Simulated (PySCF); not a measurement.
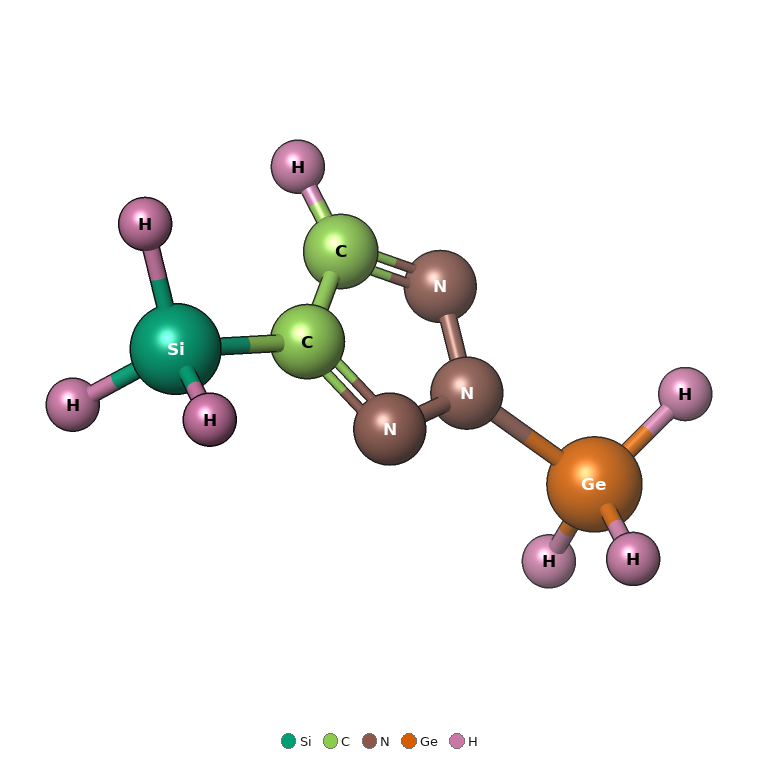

Computed geometry: GFN2-xTB optimisation. No frequency run is at hand to confirm it as a minimum. Method: CAM-B3LYP/def2-SVPD, gas phase (PySCF 2.14.0). Excitations: vertical, linear response.

What does the calculation give?

The species is C₂H₇GeN₃Si (`[SiH3]c1cn[n]([GeH3])n1`).
- dipole moment: 0.93 D
- HOMO energy (Kohn–Sham orbital): −9.04 eV
- LUMO energy (Kohn–Sham orbital): 0.63 eV
- HOMO–LUMO gap: 9.67 eV
- mean static polarisability: 97.6 bohr³
- lowest vertical singlet excitation: 6.18 eV
- its oscillator strength: 0.001
- brightest of the 8 lowest singlets: 6.45 eV
- its oscillator strength: 0.28

The geometry is semi-empirical. Around Ge, Si such bond lengths and angles can be off by a tenth of an ångström or more and by several degrees, and values that hang on the shape move with them.

Timing: the TDDFT CAM-B3LYP/def2-SVPD run behind this (14 atoms in its input) took 54 s (wall time) on one thread of Arm Neoverse V1, with a peak memory of 0.99 GiB. The host was shared with other jobs, which can slow a run.
